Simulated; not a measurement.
CF₂InN (charge +1): geometry relaxation

The run: geometry relaxation of CF₂InN, charge +1, multiplicity 2. Method and program: HF/3-21G, UHF.

The geometry was optimised with HF/3-21G. Figures and captions count atoms from 1; the log counts them from 0 in places.

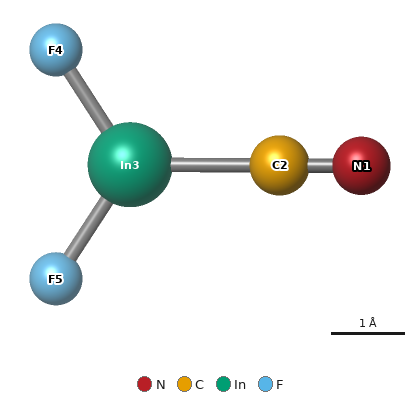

Fig. 1: The input geometry (ball-and-stick view, seen on its broad side; atoms are numbered from 1 in the order of the input). Sticks mark near contacts. Bond lengths as drawn: C–In 2.09 Å, C–N 1.14 Å and F–In 1.90 Å.

**Summary**

```tsv
quantity	value
outcome	converged
total energy	−6004.358461 hartree
basis functions	69
largest force	0.012 eV/Å
⟨S²⟩	1.143
SCF solution under orbital rotations	stable
hardware	1 thread of Arm Neoverse V2, 24 GiB of memory available, shared host
wall time	55 s
peak memory	0.24 GiB
```

**Notes**

⟨S²⟩ is 1.14 against 0.75 for a pure state: the solution is spin-contaminated.

**Input file**
```yaml
crystal:
  periodic: [false, false, false]
  atoms:
    - {symbol: N, position_ang: [1.296024, -1.589760, 1.587118]}
    - {symbol: C, position_ang: [0.726657, -0.892446, 0.880797]}
    - {symbol: In, position_ang: [-0.313433, 0.381373, -0.409478]}
    - {symbol: F, position_ang: [-1.860873, -0.151106, -1.368489]}
    - {symbol: F, position_ang: [0.201524, 2.178339, -0.731249]}
basis:
  gaussian:
    orbitals: 3-21G.json
total_charge: 1
magnetization:
  spin_polarized: true
  initial_magnetization: 1
hamiltonian:
  xc: hf
relax: {}
```

Launch command:
```bash
dft run molecule.yaml --threads 1 --pin off --max-ram 3480MiB --events-out events.jsonl --progress --plain --runs-dir runs
```

**The program's output**
```
The last accepted step is kept in runs//last_step.txt (removed where the run ends without a failure and the disk answers)
Functional definition: HF
  name "HF"
  exchange = exact_x
  correlation = 0
921 factors; integrals over basis functions are off by at most 8.3e-5 eV
mean field evaluation 1: about -163377.7378 eV, gradient 4.7e1 eV
mean field evaluation 2: about -163377.7556 eV, gradient 4.7e1 eV
mean field evaluation 4: about -163385.5589 eV, gradient 3.9e0 eV
mean field evaluation 8: about -163386.3012 eV, gradient 1.3e0 eV
mean field evaluation 16: about -163382.3484 eV, gradient 2.7e1 eV
mean field evaluation 32: about -163386.3366 eV, gradient 6.1e-3 eV
mean field evaluation 64: about -163384.4034 eV, gradient 6.0e0 eV
mean field evaluation 96: about -163377.6322 eV, gradient 9.1e0 eV
mean field -163386.45533620 eV, -6004.3414862881 hartree, gradient 2.1e-5 eV, S^2 1.108657; 4 other end points of the search recorded, 0 dependent functions left out
the calculation of the forces begins
reference -163386.45533620 eV, -6004.3414862881 hartree; 40, 39 occupied and 29, 30 virtual orbitals, 921 factors
relax step   1: F+E_penalty+E_count = -163386.45533620 eV  Δ(F+E_penalty+E_count) = +0.000e0 eV  max|allowed force component| = 2.235e0 eV/Å  Δτ_max = 0.0000 Å  (405 SCF iters, accepted)
these checks for a lower state are left out or cut short: starts, cluster_reference, orbital_swaps, neighbouring_geometries, increment
921 factors; integrals over basis functions are off by at most 9.1e-5 eV
mean field -163386.80937814 eV, -6004.3544970896 hartree, gradient 2.2e-5 eV, S^2 1.148623; 1 other end points of the search recorded, 0 dependent functions left out
the calculation of the forces begins
reference -163386.80937814 eV, -6004.3544970896 hartree; 40, 39 occupied and 29, 30 virtual orbitals, 921 factors
relax step   2: F+E_penalty+E_count = -163386.80937814 eV  Δ(F+E_penalty+E_count) = -3.540e-1 eV  max|allowed force component| = 6.217e-1 eV/Å  Δτ_max = 0.1355 Å  (177 SCF iters, accepted)
these checks for a lower state are left out or cut short: starts, cluster_reference, orbital_swaps, neighbouring_geometries, increment
921 factors; integrals over basis functions are off by at most 9.4e-5 eV
mean field evaluation 128: about -163386.8861 eV, gradient 4.1e-3 eV
mean field -163386.90409923 eV, -6004.3579780255 hartree, gradient 3.1e-5 eV, S^2 1.157164; 1 other end points of the search recorded, 0 dependent functions left out
the calculation of the forces begins
reference -163386.90409923 eV, -6004.3579780255 hartree; 40, 39 occupied and 29, 30 virtual orbitals, 921 factors
relax step   3: F+E_penalty+E_count = -163386.90409923 eV  Δ(F+E_penalty+E_count) = -9.472e-2 eV  max|allowed force component| = 4.409e-1 eV/Å  Δτ_max = 0.1652 Å  (104 SCF iters, accepted)
these checks for a lower state are left out or cut short: starts, cluster_reference, orbital_swaps, neighbouring_geometries, increment
921 factors; integrals over basis functions are off by at most 9.3e-5 eV
mean field -163386.91578399 eV, -6004.3584074323 hartree, gradient 3.2e-5 eV, S^2 1.144783; 1 other end points of the search recorded, 0 dependent functions left out
the calculation of the forces begins
reference -163386.91578399 eV, -6004.3584074323 hartree; 40, 39 occupied and 29, 30 virtual orbitals, 921 factors
relax step   4: F+E_penalty+E_count = -163386.91578399 eV  Δ(F+E_penalty+E_count) = -1.168e-2 eV  max|allowed force component| = 2.003e-1 eV/Å  Δτ_max = 0.0420 Å  (118 SCF iters, accepted)
these checks for a lower state are left out or cut short: starts, cluster_reference, orbital_swaps, neighbouring_geometries, increment
921 factors; integrals over basis functions are off by at most 9.3e-5 eV
mean field evaluation 160: about -163385.2075 eV, gradient 5.1e-3 eV
mean field -163386.91723926 eV, -6004.3584609127 hartree, gradient 1.9e-5 eV, S^2 1.142871; 1 other end points of the search recorded, 0 dependent functions left out
the calculation of the forces begins
reference -163386.91723926 eV, -6004.3584609127 hartree; 40, 39 occupied and 29, 30 virtual orbitals, 921 factors
relax step   5: F+E_penalty+E_count = -163386.91723926 eV  Δ(F+E_penalty+E_count) = -1.455e-3 eV  max|allowed force component| = 7.134e-3 eV/Å  Δτ_max = 0.0063 Å  (93 SCF iters, accepted)
921 factors; integrals over basis functions are off by at most 9.3e-5 eV
mean field evaluation 192: about -163386.6863 eV, gradient 3.6e-1 eV
mean field evaluation 224: about -163386.6652 eV, gradient 2.4e-1 eV
mean field evaluation 256: about -163386.7116 eV, gradient 6.4e-1 eV
mean field evaluation 288: about -163384.3431 eV, gradient 1.1e0 eV
mean field evaluation 320: about -163386.3225 eV, gradient 2.3e0 eV
```

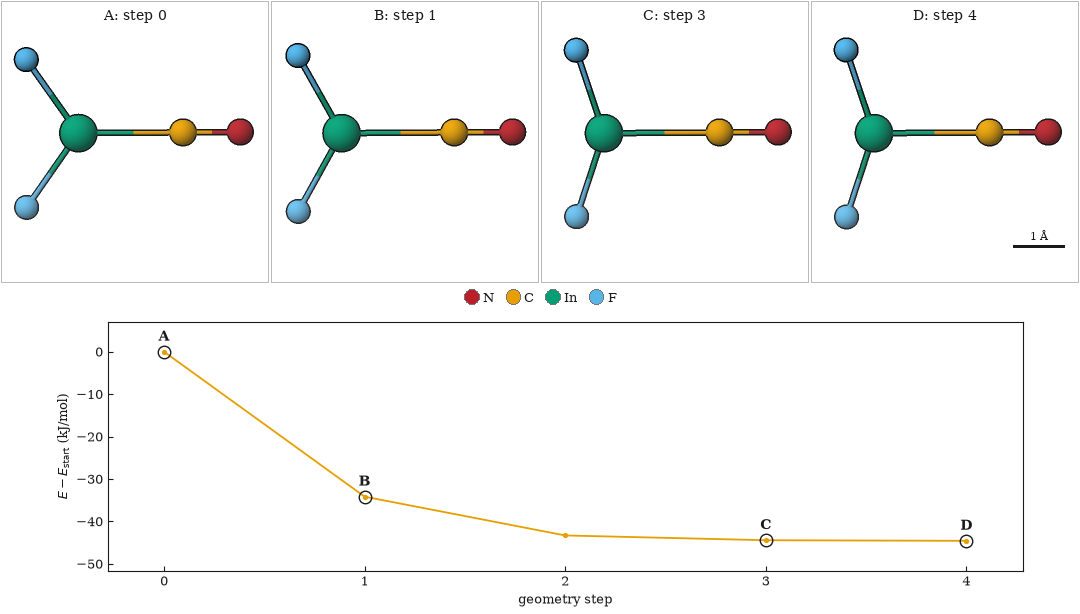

Fig. 2: Frames of the relaxation (ball-and-stick view, seen at a tilt) above the curves, on which the letters mark them (the first geometry is step 0 here and step 1 in the log).

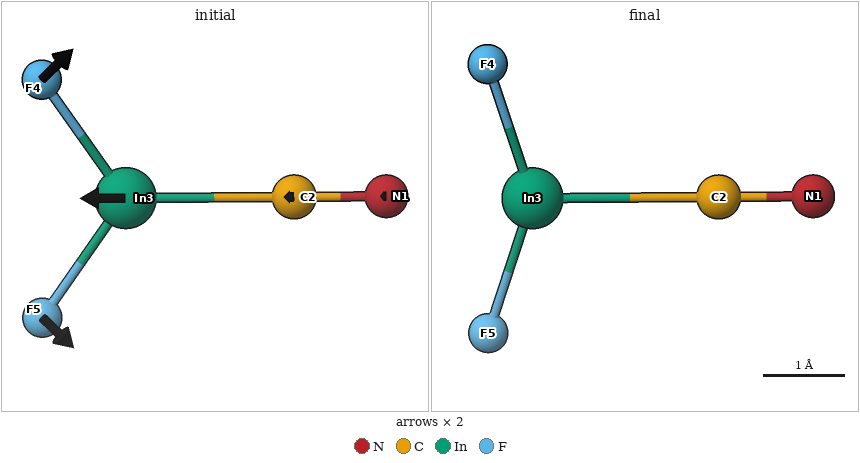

Fig. 3: Before (left) and after (right) the relaxation, at one scale (ball-and-stick view, seen at a tilt). The black arrows give the displacements, magnified 2 times. The largest moves after the best rigid fit, 0.29 Å, are those of In3, F4 and F5. By element the largest moves are In 0.29 Å, F 0.29 Å, C 0.07 Å, N 0.04 Å. Among the contacts that change: C2–In3 2.090 → 2.310 Å, N1–C2 1.144 → 1.171 Å, In3–F4 1.897 → 1.877 Å. Among the angles that change: F4–In3–F5 113.7° → 145.8°, C2–In3–F4 123.2° → 107.1°. Over 4 geometry steps the energy falls by 44.6 kJ/mol. Largest force component: 2.2 eV/Å at the start, 0.0071 eV/Å at the end. (Atoms are counted from 1 in the order of the input.)

```
mean field -163386.91723926 eV, -6004.3584609127 hartree, gradient 1.9e-5 eV, S^2 1.142871; 5 other end points of the search recorded, 0 dependent functions left out
the calculation of the forces begins
reference -163386.91723926 eV, -6004.3584609127 hartree; 40, 39 occupied and 29, 30 virtual orbitals, 921 factors
Total energy: -163386.91723926 eV, -6004.3584609127 hartree
Atom 0 at     1.275881    -1.565091     1.562131 Å, force    -0.000108     0.000133    -0.000134 eV/Å
Atom 1 at     0.692997    -0.851222     0.839039 Å, force    -0.005743     0.007037    -0.007134 eV/Å
Atom 2 at    -0.456475     0.556558    -0.586925 Å, force     0.005006    -0.006142     0.006250 eV/Å
Atom 3 at    -1.896402    -0.422941    -1.287781 Å, force    -0.000947    -0.002061     0.000085 eV/Å
Atom 4 at     0.433897     2.209095    -0.567765 Å, force     0.001793     0.001033     0.000932 eV/Å
Dipole moment:     0.697020    -0.853645     0.864647 e Å
```

**Trajectory as extended XYZ (Å, eV, eV/Å), 5 frames, from step=1 to step=5**
```
5
Properties=species:S:1:pos:R:3:forces:R:3 step=1 energy=-163386.45534
N     1.2960   -1.5898    1.5871    1.2693  -1.5546   1.5747
C     0.7267   -0.8924    0.8808   -0.1416   0.1734  -0.1757
In   -0.3134    0.3814   -0.4095   -1.8015   2.2063  -2.2347
F    -1.8609   -0.1511   -1.3685    0.4902  -0.2394   0.4653
F     0.2015    2.1783   -0.7312    0.1835  -0.5858   0.3705
5
Properties=species:S:1:pos:R:3:forces:R:3 step=2 energy=-163386.80938
N     1.3189   -1.6178    1.6155    0.2296  -0.2812   0.2848
C     0.7389   -0.9074    0.8960   -0.1397   0.1711  -0.1733
In   -0.3809    0.4640   -0.4931   -0.5012   0.6138  -0.6217
F    -1.9014   -0.2349   -1.3659    0.3051  -0.1395   0.2858
F     0.2743    2.2225   -0.6937    0.1062  -0.3642   0.2244
5
Properties=species:S:1:pos:R:3:forces:R:3 step=3 energy=-163386.90410
N     1.2855   -1.5769    1.5740   -0.0754   0.0923  -0.0935
C     0.7018   -0.8620    0.8500    0.1235  -0.1513   0.1533
In   -0.4356    0.5310   -0.5611   -0.2647   0.3242  -0.3284
F    -1.9082   -0.3901   -1.3097    0.3812   0.1756   0.2187
F     0.4065    2.2243   -0.5945   -0.1646  -0.4409   0.0500
5
Properties=species:S:1:pos:R:3:forces:R:3 step=4 energy=-163386.91578
N     1.2752   -1.5643    1.5613   -0.0252   0.0309  -0.0313
C     0.6920   -0.8500    0.8378    0.0310  -0.0380   0.0385
In   -0.4566    0.5567   -0.5870    0.0606  -0.0743   0.0752
F    -1.8916   -0.4196   -1.2855   -0.1745  -0.1189  -0.0849
F     0.4308    2.2036   -0.5679    0.1081   0.2003   0.0025
5
Properties=species:S:1:pos:R:3:forces:R:3 step=5 energy=-163386.91724
N     1.2759   -1.5651    1.5621   -0.0001   0.0001  -0.0001
C     0.6930   -0.8512    0.8390   -0.0057   0.0070  -0.0071
In   -0.4565    0.5566   -0.5869    0.0050  -0.0061   0.0063
F    -1.8964   -0.4229   -1.2878   -0.0009  -0.0021   0.0001
F     0.4339    2.2091   -0.5678    0.0018   0.0010   0.0009
```

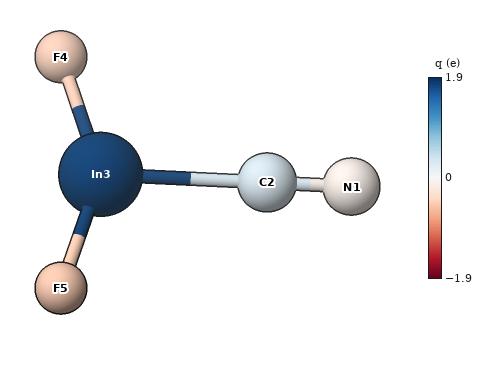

Fig. 4: Mulliken charges, as the colour of each atom (ball-and-stick view, seen at a tilt; atoms are numbered from 1 in the order of the input). By element: N −0.13, C +0.30, In +1.80 and F −0.49 e.
